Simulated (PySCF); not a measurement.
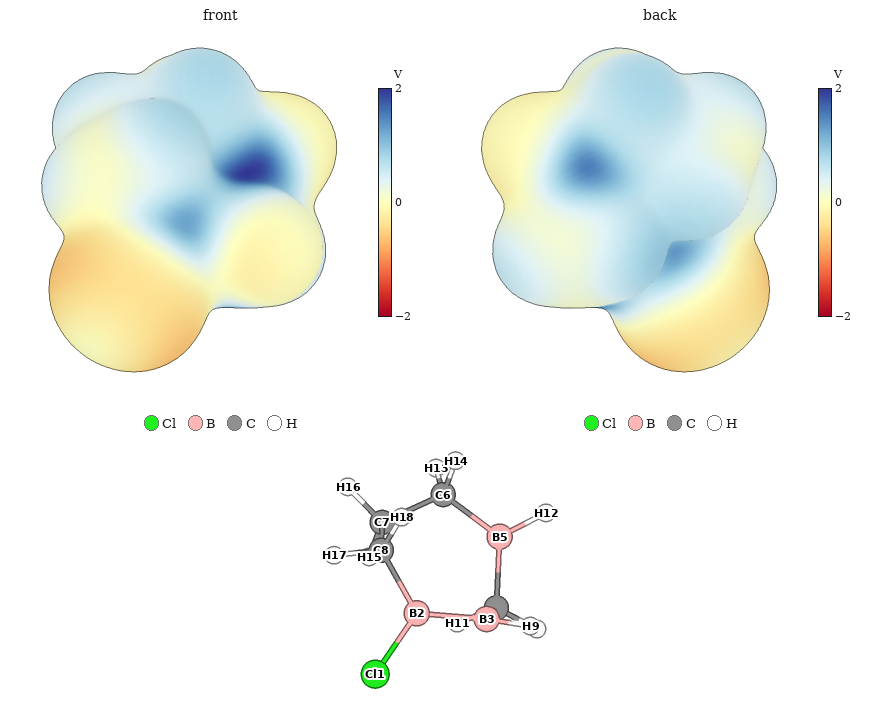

Figure 1: C4H10B3Cl. The molecular electrostatic potential painted on the density surface at 0.002 e/bohr³, seen from the front and from behind; the colour scale runs from red (negative) to blue (positive). The bare structure is drawn below in the same view.

Geometry: GFN2-xTB.

Computed with CAM-B3LYP/def2-SVPD, SCF density, gas phase in PySCF.

```xyz
18

Cl    0.3403    3.4013   -0.2372
B     0.0642    1.7705    0.2560
B    -1.4314    1.0869    0.3452
C    -1.7561   -0.0456   -0.7024
B    -1.1034   -1.3016   -0.0114
C     0.4535   -1.4917    0.1364
C     1.4109   -0.3948   -0.3416
C     1.3737    0.8886    0.5124
H    -2.2371    1.2937    1.1750
H    -2.8179   -0.1843   -0.8905
H    -1.2478    0.1419   -1.6477
H    -1.7925   -2.1426    0.4305
H     0.7127   -2.4153   -0.3954
H     0.6831   -1.7144    1.1843
H     1.1939   -0.1432   -1.3816
H     2.4308   -0.7897   -0.3113
H     2.2831    1.4580    0.3041
H     1.4313    0.5884    1.5633
```

Question: Describe the electrostatic potential map.

Answer: The most negative region (about −0.6 V) lies over Cl1, the most positive (about +1.8 V) over B3 and B5.

Question: How polar is the molecule by this calculation?

Answer: Its dipole moment is 1.63 D.

Run time: the TDDFT CAM-B3LYP/def2-SVPD run behind this (18 atoms in its input) took 1.9 min (wall time) on one thread of Arm Neoverse N1, with a peak memory of 1.2 GiB. The host was shared with other jobs.
